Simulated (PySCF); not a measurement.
# Run report: C$_{5}$H$_{12}$O, NMR shielding calculation

The run: NMR shielding calculation of C$_{5}$H$_{12}$O. Method and program: GIAO WP04/pcSseg-1 NMR shielding, non-relativistic, IEF-PCM chloroform (PySCF 2.14.0).

The geometry comes from this level: PBE0-D3(BJ)/def2-SVP. Figures and captions count atoms from 1; the log counts them from 0 in places.

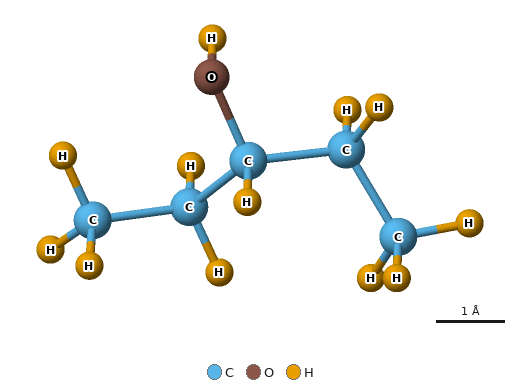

The structure (ball-and-stick view, seen at a tilt). Bond lengths as drawn: C–C 1.52 to 1.53 Å, C–H 1.10 to 1.11 Å, C–O 1.41 Å and H–O 0.96 Å.

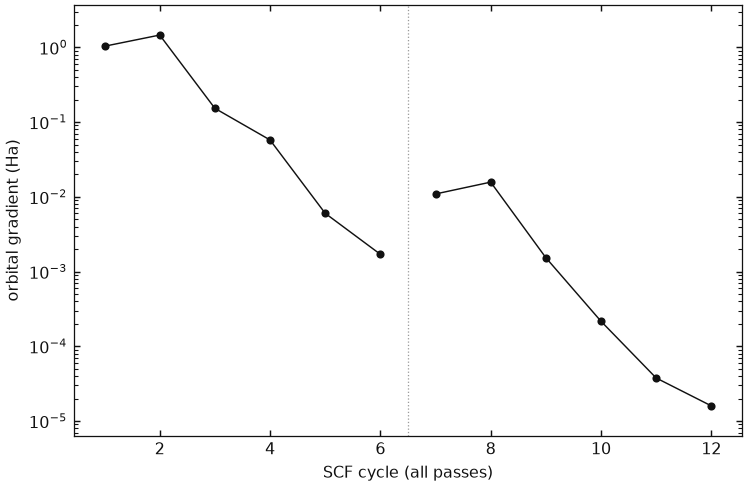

Convergence of the self-consistent field: orbital gradient against the SCF cycle. The dotted line marks the change from a coarse to the final integration grid. The first 6 cycles use a coarse grid, the final grid takes over at cycle 7, and the field converges after 12 cycles in all.

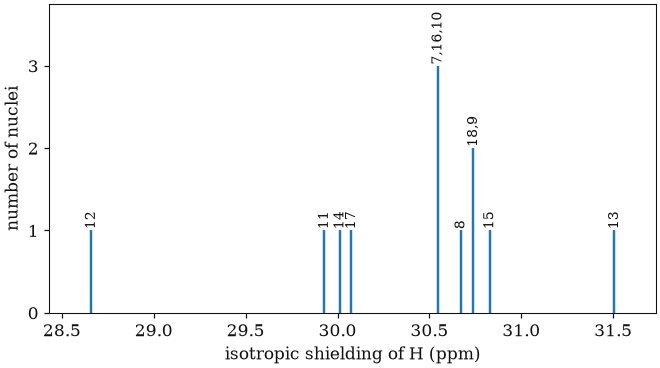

Isotropic shieldings of the hydrogen nuclei in this fixed geometry, labelled by atom number; shielding grows to the right, so chemical shift grows to the left. The least shielded is H12 (28.7 ppm), the most shielded H13 (31.5 ppm).

These pictures come from the run below.

### Input file
```
{"job": {"xc": "WP04", "basis": "pcSseg-1", "solvent": "chloroform", "kind": "nmr", "pop": true}, "charge": 0, "multiplicity": 1}
C     -2.006785     1.049112     0.393310
C     -1.424002    -0.354151     0.422383
C      0.098421    -0.426044     0.510978
O      0.515188    -1.746106     0.784924
C      0.806831     0.132652    -0.719909
C      2.321254     0.092334    -0.608968
H     -3.106566     1.022174     0.412200
H     -1.709974     1.604789    -0.509344
H     -1.676658     1.634645     1.266498
H     -1.749511    -0.915080    -0.473942
H     -1.818411    -0.907842     1.289637
H      0.421298     0.158756     1.392040
H      0.234567    -2.295686     0.044072
H      0.466560     1.165484    -0.898776
H      0.474607    -0.449791    -1.600255
H      2.805951     0.436666    -1.535495
H      2.664010    -0.930804    -0.394739
H      2.674460     0.735207     0.213729
```

The first line tells a small driver script what to run in PySCF; the rest is the geometry in Å.

Command:
```bash
OMP_NUM_THREADS=1 python <driver script> task.json out
```

### What the program printed
```
coarse grid: 13960 points
cycle   1  E = -279.4517271428  dE =  3.241e-01  |g| = 1.034e+00  |ddm| = 3.565e+00
cycle   2  E = -279.2398903152  dE =  2.118e-01  |g| = 1.459e+00  |ddm| = 1.912e+00
cycle   3  E = -279.6615917231  dE = -4.217e-01  |g| = 1.527e-01  |ddm| = 1.325e+00
cycle   4  E = -279.6654947684  dE = -3.903e-03  |g| = 5.759e-02  |ddm| = 1.375e-01
cycle   5  E = -279.6662805537  dE = -7.858e-04  |g| = 6.014e-03  |ddm| = 4.752e-02
cycle   6  E = -279.6662874517  dE = -6.898e-06  |g| = 1.701e-03  |ddm| = 5.614e-03
final grid: 131712 points
cycle   7  E = -279.7349497337  dE = -7.372e-05  |g| = 1.091e-02  |ddm| = 3.596e-02
cycle   8  E = -279.7349221818  dE =  2.755e-05  |g| = 1.571e-02  |ddm| = 1.932e-02
cycle   9  E = -279.7349776450  dE = -5.546e-05  |g| = 1.533e-03  |ddm| = 1.144e-02
cycle  10  E = -279.7349780617  dE = -4.168e-07  |g| = 2.162e-04  |ddm| = 1.139e-03
cycle  11  E = -279.7349780708  dE = -9.050e-09  |g| = 3.766e-05  |ddm| = 1.878e-04
cycle  12  E = -279.7349780711  dE = -2.697e-10  |g| = 1.594e-05  |ddm| = 4.337e-05
converged SCF energy = -279.7349780711

GIAO shielding tensors (ppm)
atom      isotropic    diamagn.    paramagn.     s11        s22        s33       span
  0 C      158.502     248.081     -89.578    150.080    153.926    171.501     21.420
  1 C      136.093     249.724    -113.630    118.197    132.115    157.967     39.771
  2 C       94.737     248.556    -153.820     69.975     90.537    123.697     53.721
  3 O      264.183     394.555    -130.373    229.439    249.019    314.090     84.651
  4 C      139.767     251.809    -112.042    125.987    138.105    155.210     29.223
  5 C      158.178     246.341     -88.163    146.137    156.838    171.560     25.423
  6 H       30.517      27.363       3.154     26.445     27.785     37.321     10.876
  7 H       30.671      31.872      -1.201     26.200     30.394     35.421      9.221
  8 H       30.740      30.598       0.142     26.957     28.881     36.383      9.425
  9 H       30.561      32.871      -2.311     27.379     30.258     34.045      6.666
 10 H       29.928      30.906      -0.978     25.556     29.745     34.483      8.927
 11 H       28.660      34.053      -5.393     26.588     28.187     31.204      4.616
 12 H       31.507      34.363      -2.856     24.352     28.250     41.920     17.568
 13 H       30.012      34.441      -4.429     24.595     31.240     34.202      9.608
 14 H       30.828      33.953      -3.125     26.928     30.925     34.631      7.703
 15 H       30.561      27.894       2.666     26.411     28.033     37.238     10.827
 16 H       30.076      29.699       0.376     25.405     30.054     34.768      9.362
 17 H       30.739      29.962       0.777     26.832     28.667     36.718      9.886
```

### Summary

```tsv
quantity	value
outcome	converged
total energy	−279.734978 hartree
HOMO	−8.79 eV
LUMO	0.07 eV
dipole moment	2.01 D
isotropic shielding, C	94.7 to 158.5 ppm
isotropic shielding, O	264.2 ppm
isotropic shielding, H	28.7 to 31.5 ppm
hardware	1 CPU thread, shared host
wall time	29 s
peak memory	1 GiB
```

Hardware used: one thread of Arm Neoverse N1. The machine was shared with other jobs.
